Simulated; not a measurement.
**ZnH3SOF: molecular dynamics (part 1 of 5)**

System: ZnH3SOF.
Method: RKS PBE0-D4/def2-SVP.

It belongs to a series of runs on one base structure; here: dynamics from the highest image of the converged band. Figures and captions count atoms from 1; the log counts them from 0 in places.

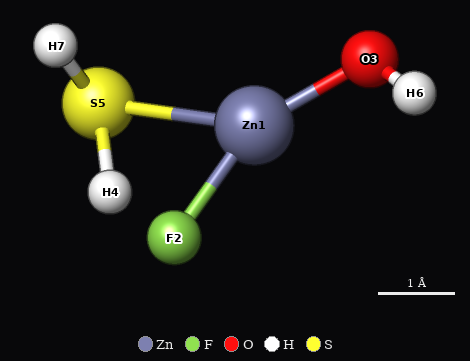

*The input geometry (ball-and-stick view, seen at a tilt; atoms are numbered from 1 in the order of the input). Sticks mark near contacts.*

### Input file
```yaml
crystal:
  periodic: [false, false, false]
  atoms:
    - { symbol: Zn, position_ang: [-0.062486, -0.576502, 0.013218] }
    - { symbol: F, position_ang: [0.79543, 0.273567, 1.480733] }
    - { symbol: O, position_ang: [-0.236557, -2.074816, -0.939877] }
    - { symbol: H, position_ang: [0.063595, 1.323727, 1.001765] }
    - { symbol: S, position_ang: [-0.90522, 1.727191, -0.06799] }
    - { symbol: H, position_ang: [0.274669, -2.805368, -0.576248] }
    - { symbol: H, position_ang: [0.070573, 2.132199, -0.9117] }
basis:
  gaussian: { orbitals: def2-SVP }
hamiltonian:
  xc: pbe0
  dispersion: d4
md:
  timestep: 0.5
  n_steps: 200
  ensemble: nve
  temperature: 300.0
  initial_velocities: maxwell_boltzmann
  seed: 11459
```

Run on 2 threads of Arm Neoverse V1, 24 GiB of memory available, shared host.

Launched with:
```bash
dft run input.yaml --threads 2 --pin off --max-ram 3072MiB --backend cpu --events-out ev --progress --plain --runs-dir out
```

### Log
```
Engine: dft, aarch64-unknown-linux-gnu
Functional definition: PBE0
  parameter a = 0.25
  parameter kappa = 0.804
  parameter beta = 0.06672455060314922
  exchange = (1 - a)*pbe_x(kappa = kappa, mu = beta*pi^2/3) + a*exact_x
  correlation = pbe_c(beta = beta)
939 factors; integrals over basis functions are off by at most 2.7e-4 eV
mean field evaluation 1: about -64032.1210 eV, gradient 6.6e1 eV
mean field evaluation 2: about -64004.6433 eV, gradient 1.3e2 eV
mean field evaluation 4: about -64039.3718 eV, gradient 1.0e1 eV
mean field evaluation 8: about -64039.6263 eV, gradient 3.5e-1 eV
mean field evaluation 16: about -64039.6265 eV, gradient 2.6e-5 eV
mean field -64039.62646537 eV, -2353.4128649846 hartree, gradient 2.6e-5 eV, S^2 0.000000; 0 other end points of the search recorded, 0 dependent functions left out
the calculation of the forces begins
reference -64039.62650034 eV, -2353.4128662696 hartree; 33, 33 occupied and 59, 59 virtual orbitals, 939 factors
md step     0: t =     0.00 fs  T =   300.0 K  F+E_penalty+E_count = -64039.72868543 eV  E_kin = 0.193890 eV  conserved = -64039.53479543 eV  (27 SCF iters)
these checks for a lower state are left out or cut short: starts, cluster_reference, orbital_swaps, neighbouring_geometries, increment
939 factors; integrals over basis functions are off by at most 2.5e-4 eV
mean field -64039.62430355 eV, -2353.4127855389 hartree, gradient 1.0e-5 eV, S^2 0.000000; 0 other end points of the search recorded, 0 dependent functions left out
the calculation of the forces begins
reference -64039.62433856 eV, -2353.4127868257 hartree; 33, 33 occupied and 59, 59 virtual orbitals, 939 factors
md step     1: t =     0.50 fs  T =   296.7 K  F+E_penalty+E_count = -64039.72650837 eV  E_kin = 0.191741 eV  conserved = -64039.53476714 eV  (33 SCF iters)
[... from here on the SCF iterations and repeated set-up lines of each step are left out, up to the last step ...]
md step     2: t =     1.00 fs  T =   287.7 K  F+E_penalty+E_count = -64039.72060016 eV  E_kin = 0.185917 eV  conserved = -64039.53468320 eV  (33 SCF iters)
md step     3: t =     1.50 fs  T =   275.0 K  F+E_penalty+E_count = -64039.71229646 eV  E_kin = 0.177715 eV  conserved = -64039.53458193 eV  (33 SCF iters)
md step     4: t =     2.00 fs  T =   261.0 K  F+E_penalty+E_count = -64039.70321021 eV  E_kin = 0.168709 eV  conserved = -64039.53450084 eV  (33 SCF iters)
md step     5: t =     2.50 fs  T =   247.8 K  F+E_penalty+E_count = -64039.69463497 eV  E_kin = 0.160171 eV  conserved = -64039.53446426 eV  (33 SCF iters)
md step     6: t =     3.00 fs  T =   236.2 K  F+E_penalty+E_count = -64039.68715451 eV  E_kin = 0.152678 eV  conserved = -64039.53447696 eV  (33 SCF iters)
md step     7: t =     3.50 fs  T =   226.0 K  F+E_penalty+E_count = -64039.68056742 eV  E_kin = 0.146044 eV  conserved = -64039.53452343 eV  (33 SCF iters)
md step     8: t =     4.00 fs  T =   215.9 K  F+E_penalty+E_count = -64039.67413678 eV  E_kin = 0.139564 eV  conserved = -64039.53457238 eV  (33 SCF iters)
md step     9: t =     4.50 fs  T =   205.0 K  F+E_penalty+E_count = -64039.66708497 eV  E_kin = 0.132496 eV  conserved = -64039.53458863 eV  (33 SCF iters)
md step    10: t =     5.00 fs  T =   192.8 K  F+E_penalty+E_count = -64039.65914632 eV  E_kin = 0.124597 eV  conserved = -64039.53454963 eV  (33 SCF iters)
md step    11: t =     5.50 fs  T =   180.2 K  F+E_penalty+E_count = -64039.65090809 eV  E_kin = 0.116445 eV  conserved = -64039.53446290 eV  (33 SCF iters)
md step    12: t =     6.00 fs  T =   169.1 K  F+E_penalty+E_count = -64039.64368672 eV  E_kin = 0.109318 eV  conserved = -64039.53436879 eV  (25 SCF iters)
md step    13: t =     6.50 fs  T =   161.8 K  F+E_penalty+E_count = -64039.63890731 eV  E_kin = 0.104587 eV  conserved = -64039.53432001 eV  (25 SCF iters)
md step    14: t =     7.00 fs  T =   159.3 K  F+E_penalty+E_count = -64039.63730194 eV  E_kin = 0.102954 eV  conserved = -64039.53434763 eV  (26 SCF iters)
md step    15: t =     7.50 fs  T =   160.9 K  F+E_penalty+E_count = -64039.63844357 eV  E_kin = 0.104005 eV  conserved = -64039.53443844 eV  (25 SCF iters)
md step    16: t =     8.00 fs  T =   164.6 K  F+E_penalty+E_count = -64039.64094613 eV  E_kin = 0.106402 eV  conserved = -64039.53454392 eV  (25 SCF iters)
md step    17: t =     8.50 fs  T =   168.0 K  F+E_penalty+E_count = -64039.64319041 eV  E_kin = 0.108576 eV  conserved = -64039.53461420 eV  (29 SCF iters)
md step    18: t =     9.00 fs  T =   169.4 K  F+E_penalty+E_count = -64039.64408549 eV  E_kin = 0.109459 eV  conserved = -64039.53462620 eV  (33 SCF iters)
md step    19: t =     9.50 fs  T =   168.4 K  F+E_penalty+E_count = -64039.64343563 eV  E_kin = 0.108846 eV  conserved = -64039.53458988 eV  (33 SCF iters)
md step    20: t =    10.00 fs  T =   166.0 K  F+E_penalty+E_count = -64039.64180319 eV  E_kin = 0.107268 eV  conserved = -64039.53453532 eV  (33 SCF iters)
md step    21: t =    10.50 fs  T =   163.3 K  F+E_penalty+E_count = -64039.64004714 eV  E_kin = 0.105552 eV  conserved = -64039.53449479 eV  (33 SCF iters)
md step    22: t =    11.00 fs  T =   161.4 K  F+E_penalty+E_count = -64039.63881130 eV  E_kin = 0.104321 eV  conserved = -64039.53449020 eV  (33 SCF iters)
md step    23: t =    11.50 fs  T =   160.4 K  F+E_penalty+E_count = -64039.63817590 eV  E_kin = 0.103650 eV  conserved = -64039.53452548 eV  (33 SCF iters)
md step    24: t =    12.00 fs  T =   159.4 K  F+E_penalty+E_count = -64039.63758993 eV  E_kin = 0.103003 eV  conserved = -64039.53458676 eV  (33 SCF iters)
md step    25: t =    12.50 fs  T =   157.0 K  F+E_penalty+E_count = -64039.63609947 eV  E_kin = 0.101455 eV  conserved = -64039.53464441 eV  (33 SCF iters)
md step    26: t =    13.00 fs  T =   151.9 K  F+E_penalty+E_count = -64039.63281323 eV  E_kin = 0.098149 eV  conserved = -64039.53466389 eV  (33 SCF iters)
md step    27: t =    13.50 fs  T =   143.6 K  F+E_penalty+E_count = -64039.62744048 eV  E_kin = 0.092819 eV  conserved = -64039.53462139 eV  (33 SCF iters)
md step    28: t =    14.00 fs  T =   133.3 K  F+E_penalty+E_count = -64039.62065009 eV  E_kin = 0.086129 eV  conserved = -64039.53452100 eV  (33 SCF iters)
md step    29: t =    14.50 fs  T =   123.1 K  F+E_penalty+E_count = -64039.61399164 eV  E_kin = 0.079590 eV  conserved = -64039.53440135 eV  (25 SCF iters)
md step    30: t =    15.00 fs  T =   116.0 K  F+E_penalty+E_count = -64039.60929583 eV  E_kin = 0.074976 eV  conserved = -64039.53431950 eV  (25 SCF iters)
md step    31: t =    15.50 fs  T =   113.7 K  F+E_penalty+E_count = -64039.60781035 eV  E_kin = 0.073494 eV  conserved = -64039.53431637 eV  (25 SCF iters)
md step    32: t =    16.00 fs  T =   116.4 K  F+E_penalty+E_count = -64039.60958764 eV  E_kin = 0.075199 eV  conserved = -64039.53438871 eV  (25 SCF iters)
md step    33: t =    16.50 fs  T =   122.3 K  F+E_penalty+E_count = -64039.61353554 eV  E_kin = 0.079044 eV  conserved = -64039.53449189 eV  (25 SCF iters)
md step    34: t =    17.00 fs  T =   129.2 K  F+E_penalty+E_count = -64039.61808779 eV  E_kin = 0.083517 eV  conserved = -64039.53457111 eV  (33 SCF iters)
md step    35: t =    17.50 fs  T =   135.3 K  F+E_penalty+E_count = -64039.62203508 eV  E_kin = 0.087441 eV  conserved = -64039.53459432 eV  (33 SCF iters)
md step    36: t =    18.00 fs  T =   140.0 K  F+E_penalty+E_count = -64039.62502319 eV  E_kin = 0.090459 eV  conserved = -64039.53456407 eV  (28 SCF iters)
md step    37: t =    18.50 fs  T =   143.9 K  F+E_penalty+E_count = -64039.62752390 eV  E_kin = 0.093016 eV  conserved = -64039.53450796 eV  (33 SCF iters)
md step    38: t =    19.00 fs  T =   148.5 K  F+E_penalty+E_count = -64039.63040990 eV  E_kin = 0.095949 eV  conserved = -64039.53446090 eV  (33 SCF iters)
md step    39: t =    19.50 fs  T =   154.7 K  F+E_penalty+E_count = -64039.63440678 eV  E_kin = 0.099957 eV  conserved = -64039.53444942 eV  (33 SCF iters)
md step    40: t =    20.00 fs  T =   162.8 K  F+E_penalty+E_count = -64039.63966891 eV  E_kin = 0.105185 eV  conserved = -64039.53448346 eV  (33 SCF iters)
md step    41: t =    20.50 fs  T =   171.9 K  F+E_penalty+E_count = -64039.64562411 eV  E_kin = 0.111072 eV  conserved = -64039.53455206 eV  (33 SCF iters)
md step    42: t =    21.00 fs  T =   180.3 K  F+E_penalty+E_count = -64039.65114329 eV  E_kin = 0.116515 eV  conserved = -64039.53462794 eV  (33 SCF iters)
md step    43: t =    21.50 fs  T =   186.2 K  F+E_penalty+E_count = -64039.65498750 eV  E_kin = 0.120314 eV  conserved = -64039.53467363 eV  (33 SCF iters)
md step    44: t =    22.00 fs  T =   188.4 K  F+E_penalty+E_count = -64039.65639485 eV  E_kin = 0.121736 eV  conserved = -64039.53465904 eV  (33 SCF iters)
md step    45: t =    22.50 fs  T =   187.2 K  F+E_penalty+E_count = -64039.65554202 eV  E_kin = 0.120962 eV  conserved = -64039.53458040 eV  (33 SCF iters)
md step    46: t =    23.00 fs  T =   184.3 K  F+E_penalty+E_count = -64039.65358762 eV  E_kin = 0.119116 eV  conserved = -64039.53447128 eV  (33 SCF iters)
md step    47: t =    23.50 fs  T =   182.2 K  F+E_penalty+E_count = -64039.65215639 eV  E_kin = 0.117768 eV  conserved = -64039.53438807 eV  (33 SCF iters)
md step    48: t =    24.00 fs  T =   182.7 K  F+E_penalty+E_count = -64039.65248626 eV  E_kin = 0.118111 eV  conserved = -64039.53437503 eV  (33 SCF iters)
md step    49: t =    24.50 fs  T =   186.2 K  F+E_penalty+E_count = -64039.65476794 eV  E_kin = 0.120336 eV  conserved = -64039.53443190 eV  (33 SCF iters)
md step    50: t =    25.00 fs  T =   191.3 K  F+E_penalty+E_count = -64039.65814577 eV  E_kin = 0.123631 eV  conserved = -64039.53451479 eV  (32 SCF iters)
md step    51: t =    25.50 fs  T =   196.2 K  F+E_penalty+E_count = -64039.66137253 eV  E_kin = 0.126804 eV  conserved = -64039.53456839 eV  (32 SCF iters)
md step    52: t =    26.00 fs  T =   199.7 K  F+E_penalty+E_count = -64039.66364402 eV  E_kin = 0.129082 eV  conserved = -64039.53456188 eV  (32 SCF iters)
md step    53: t =    26.50 fs  T =   202.0 K  F+E_penalty+E_count = -64039.66507628 eV  E_kin = 0.130574 eV  conserved = -64039.53450224 eV  (32 SCF iters)
md step    54: t =    27.00 fs  T =   204.5 K  F+E_penalty+E_count = -64039.66660946 eV  E_kin = 0.132186 eV  conserved = -64039.53442299 eV  (28 SCF iters)
md step    55: t =    27.50 fs  T =   209.1 K  F+E_penalty+E_count = -64039.66948849 eV  E_kin = 0.135122 eV  conserved = -64039.53436613 eV  (32 SCF iters)
md step    56: t =    28.00 fs  T =   217.0 K  F+E_penalty+E_count = -64039.67462245 eV  E_kin = 0.140261 eV  conserved = -64039.53436147 eV  (32 SCF iters)
md step    57: t =    28.50 fs  T =   228.5 K  F+E_penalty+E_count = -64039.68210977 eV  E_kin = 0.147691 eV  conserved = -64039.53441866 eV  (32 SCF iters)
md step    58: t =    29.00 fs  T =   242.2 K  F+E_penalty+E_count = -64039.69108691 eV  E_kin = 0.156563 eV  conserved = -64039.53452384 eV  (32 SCF iters)
md step    59: t =    29.50 fs  T =   255.8 K  F+E_penalty+E_count = -64039.69995458 eV  E_kin = 0.165312 eV  conserved = -64039.53464258 eV  (32 SCF iters)
md step    60: t =    30.00 fs  T =   266.4 K  F+E_penalty+E_count = -64039.70692884 eV  E_kin = 0.172199 eV  conserved = -64039.53473011 eV  (32 SCF iters)
md step    61: t =    30.50 fs  T =   272.3 K  F+E_penalty+E_count = -64039.71074306 eV  E_kin = 0.175994 eV  conserved = -64039.53474955 eV  (32 SCF iters)
md step    62: t =    31.00 fs  T =   273.1 K  F+E_penalty+E_count = -64039.71120695 eV  E_kin = 0.176514 eV  conserved = -64039.53469332 eV  (32 SCF iters)
md step    63: t =    31.50 fs  T =   270.3 K  F+E_penalty+E_count = -64039.70930203 eV  E_kin = 0.174709 eV  conserved = -64039.53459254 eV  (32 SCF iters)
md step    64: t =    32.00 fs  T =   266.4 K  F+E_penalty+E_count = -64039.70668683 eV  E_kin = 0.172186 eV  conserved = -64039.53450132 eV  (32 SCF iters)
md step    65: t =    32.50 fs  T =   263.7 K  F+E_penalty+E_count = -64039.70486605 eV  E_kin = 0.170406 eV  conserved = -64039.53445996 eV  (32 SCF iters)
md step    66: t =    33.00 fs  T =   263.2 K  F+E_penalty+E_count = -64039.70456725 eV  E_kin = 0.170099 eV  conserved = -64039.53446865 eV  (32 SCF iters)
md step    67: t =    33.50 fs  T =   264.9 K  F+E_penalty+E_count = -64039.70572363 eV  E_kin = 0.171229 eV  conserved = -64039.53449419 eV  (32 SCF iters)
md step    68: t =    34.00 fs  T =   268.4 K  F+E_penalty+E_count = -64039.70796642 eV  E_kin = 0.173464 eV  conserved = -64039.53450265 eV  (32 SCF iters)
md step    69: t =    34.50 fs  T =   273.3 K  F+E_penalty+E_count = -64039.71114939 eV  E_kin = 0.176664 eV  conserved = -64039.53448524 eV  (25 SCF iters)
md step    70: t =    35.00 fs  T =   280.1 K  F+E_penalty+E_count = -64039.71551032 eV  E_kin = 0.181052 eV  conserved = -64039.53445843 eV  (23 SCF iters)
md step    71: t =    35.50 fs  T =   289.3 K  F+E_penalty+E_count = -64039.72144386 eV  E_kin = 0.186998 eV  conserved = -64039.53444625 eV  (24 SCF iters)
md step    72: t =    36.00 fs  T =   301.2 K  F+E_penalty+E_count = -64039.72912777 eV  E_kin = 0.194662 eV  conserved = -64039.53446588 eV  (24 SCF iters)
md step    73: t =    36.50 fs  T =   315.2 K  F+E_penalty+E_count = -64039.73824150 eV  E_kin = 0.203720 eV  conserved = -64039.53452101 eV  (29 SCF iters)
md step    74: t =    37.00 fs  T =   330.0 K  F+E_penalty+E_count = -64039.74789219 eV  E_kin = 0.213290 eV  conserved = -64039.53460222 eV  (32 SCF iters)
md step    75: t =    37.50 fs  T =   343.6 K  F+E_penalty+E_count = -64039.75676166 eV  E_kin = 0.222073 eV  conserved = -64039.53468833 eV  (32 SCF iters)
md step    76: t =    38.00 fs  T =   353.9 K  F+E_penalty+E_count = -64039.76345493 eV  E_kin = 0.228706 eV  conserved = -64039.53474870 eV  (32 SCF iters)
md step    77: t =    38.50 fs  T =   359.3 K  F+E_penalty+E_count = -64039.76699690 eV  E_kin = 0.232245 eV  conserved = -64039.53475151 eV  (32 SCF iters)
md step    78: t =    39.00 fs  T =   360.0 K  F+E_penalty+E_count = -64039.76733221 eV  E_kin = 0.232652 eV  conserved = -64039.53467981 eV  (32 SCF iters)
md step    79: t =    39.50 fs  T =   357.5 K  F+E_penalty+E_count = -64039.76557297 eV  E_kin = 0.231024 eV  conserved = -64039.53454942 eV  (25 SCF iters)
md step    80: t =    40.00 fs  T =   354.8 K  F+E_penalty+E_count = -64039.76373633 eV  E_kin = 0.229325 eV  conserved = -64039.53441106 eV  (25 SCF iters)
md step    81: t =    40.50 fs  T =   355.3 K  F+E_penalty+E_count = -64039.76395196 eV  E_kin = 0.229624 eV  conserved = -64039.53432772 eV  (25 SCF iters)
md step    82: t =    41.00 fs  T =   360.8 K  F+E_penalty+E_count = -64039.76750626 eV  E_kin = 0.233172 eV  conserved = -64039.53433385 eV  (25 SCF iters)
md step    83: t =    41.50 fs  T =   371.2 K  F+E_penalty+E_count = -64039.77431912 eV  E_kin = 0.239907 eV  conserved = -64039.53441252 eV  (25 SCF iters)
md step    84: t =    42.00 fs  T =   384.8 K  F+E_penalty+E_count = -64039.78319517 eV  E_kin = 0.248685 eV  conserved = -64039.53450971 eV  (25 SCF iters)
md step    85: t =    42.50 fs  T =   399.3 K  F+E_penalty+E_count = -64039.79263435 eV  E_kin = 0.258060 eV  conserved = -64039.53457460 eV  (32 SCF iters)
md step    86: t =    43.00 fs  T =   413.2 K  F+E_penalty+E_count = -64039.80161398 eV  E_kin = 0.267024 eV  conserved = -64039.53459007 eV  (32 SCF iters)
md step    87: t =    43.50 fs  T =   426.0 K  F+E_penalty+E_count = -64039.80987481 eV  E_kin = 0.275300 eV  conserved = -64039.53457515 eV  (32 SCF iters)
md step    88: t =    44.00 fs  T =   438.0 K  F+E_penalty+E_count = -64039.81765134 eV  E_kin = 0.283084 eV  conserved = -64039.53456697 eV  (32 SCF iters)
md step    89: t =    44.50 fs  T =   449.5 K  F+E_penalty+E_count = -64039.82511594 eV  E_kin = 0.290518 eV  conserved = -64039.53459749 eV  (32 SCF iters)
md step    90: t =    45.00 fs  T =   459.9 K  F+E_penalty+E_count = -64039.83189885 eV  E_kin = 0.297226 eV  conserved = -64039.53467302 eV  (32 SCF iters)
md step    91: t =    45.50 fs  T =   467.6 K  F+E_penalty+E_count = -64039.83697472 eV  E_kin = 0.302205 eV  conserved = -64039.53477013 eV  (32 SCF iters)
md step    92: t =    46.00 fs  T =   470.7 K  F+E_penalty+E_count = -64039.83902397 eV  E_kin = 0.304185 eV  conserved = -64039.53483864 eV  (32 SCF iters, 3 dispersion substeps)
md step    93: t =    46.50 fs  T =   467.8 K  F+E_penalty+E_count = -64039.83719010 eV  E_kin = 0.302367 eV  conserved = -64039.53482297 eV  (27 SCF iters, 3 dispersion substeps)
md step    94: t =    47.00 fs  T =   459.9 K  F+E_penalty+E_count = -64039.83189823 eV  E_kin = 0.297202 eV  conserved = -64039.53469672 eV  (31 SCF iters, 3 dispersion substeps)
md step    95: t =    47.50 fs  T =   449.8 K  F+E_penalty+E_count = -64039.82521404 eV  E_kin = 0.290720 eV  conserved = -64039.53449398 eV  (32 SCF iters, 3 dispersion substeps)
md step    96: t =    48.00 fs  T =   442.5 K  F+E_penalty+E_count = -64039.82029918 eV  E_kin = 0.285992 eV  conserved = -64039.53430733 eV  (32 SCF iters, 3 dispersion substeps)
md step    97: t =    48.50 fs  T =   442.2 K  F+E_penalty+E_count = -64039.82001111 eV  E_kin = 0.285771 eV  conserved = -64039.53424007 eV  (25 SCF iters, 3 dispersion substeps)
md step    98: t =    49.00 fs  T =   450.3 K  F+E_penalty+E_count = -64039.82536152 eV  E_kin = 0.291022 eV  conserved = -64039.53433906 eV  (25 SCF iters, 3 dispersion substeps)
md step    99: t =    49.50 fs  T =   464.6 K  F+E_penalty+E_count = -64039.83481424 eV  E_kin = 0.300253 eV  conserved = -64039.53456169 eV  (32 SCF iters, 3 dispersion substeps)
md step   100: t =    50.00 fs  T =   479.8 K  F+E_penalty+E_count = -64039.84491766 eV  E_kin = 0.310115 eV  conserved = -64039.53480220 eV  (32 SCF iters, 3 dispersion substeps)
md step   101: t =    50.50 fs  T =   490.4 K  F+E_penalty+E_count = -64039.85189624 eV  E_kin = 0.316941 eV  conserved = -64039.53495479 eV  (32 SCF iters, 3 dispersion substeps)
md step   102: t =    51.00 fs  T =   492.5 K  F+E_penalty+E_count = -64039.85328154 eV  E_kin = 0.318317 eV  conserved = -64039.53496478 eV  (32 SCF iters, 3 dispersion substeps)
md step   103: t =    51.50 fs  T =   485.8 K  F+E_penalty+E_count = -64039.84879721 eV  E_kin = 0.313956 eV  conserved = -64039.53484167 eV  (32 SCF iters, 3 dispersion substeps)
md step   104: t =    52.00 fs  T =   472.9 K  F+E_penalty+E_count = -64039.84026237 eV  E_kin = 0.305622 eV  conserved = -64039.53463991 eV  (32 SCF iters, 3 dispersion substeps)
md step   105: t =    52.50 fs  T =   458.5 K  F+E_penalty+E_count = -64039.83077674 eV  E_kin = 0.296349 eV  conserved = -64039.53442819 eV  (25 SCF iters, 3 dispersion substeps)
md step   106: t =    53.00 fs  T =   447.7 K  F+E_penalty+E_count = -64039.82364532 eV  E_kin = 0.289379 eV  conserved = -64039.53426585 eV  (24 SCF iters, 3 dispersion substeps)
md step   107: t =    53.50 fs  T =   444.4 K  F+E_penalty+E_count = -64039.82142312 eV  E_kin = 0.287232 eV  conserved = -64039.53419146 eV  (24 SCF iters, 3 dispersion substeps)
md step   108: t =    54.00 fs  T =   450.4 K  F+E_penalty+E_count = -64039.82528699 eV  E_kin = 0.291068 eV  conserved = -64039.53421864 eV  (25 SCF iters, 3 dispersion substeps)
md step   109: t =    54.50 fs  T =   464.9 K  F+E_penalty+E_count = -64039.83480668 eV  E_kin = 0.300468 eV  conserved = -64039.53433864 eV  (25 SCF iters, 3 dispersion substeps)
md step   110: t =    55.00 fs  T =   485.2 K  F+E_penalty+E_count = -64039.84809989 eV  E_kin = 0.313578 eV  conserved = -64039.53452234 eV  (32 SCF iters, 3 dispersion substeps)
md step   111: t =    55.50 fs  T =   506.9 K  F+E_penalty+E_count = -64039.86232272 eV  E_kin = 0.327597 eV  conserved = -64039.53472566 eV  (31 SCF iters, 3 dispersion substeps)
md step   112: t =    56.00 fs  T =   525.3 K  F+E_penalty+E_count = -64039.87440056 eV  E_kin = 0.339504 eV  conserved = -64039.53489694 eV  (28 SCF iters, 3 dispersion substeps)
md step   113: t =    56.50 fs  T =   536.7 K  F+E_penalty+E_count = -64039.88186824 eV  E_kin = 0.346883 eV  conserved = -64039.53498492 eV  (32 SCF iters, 3 dispersion substeps)
```

Timing: the PBE0-D4/def2-SVP dynamics run behind this (7 atoms in its input) took 7.7 min on 2 threads of Arm Neoverse V1. The machine was shared, and the program was a development build.
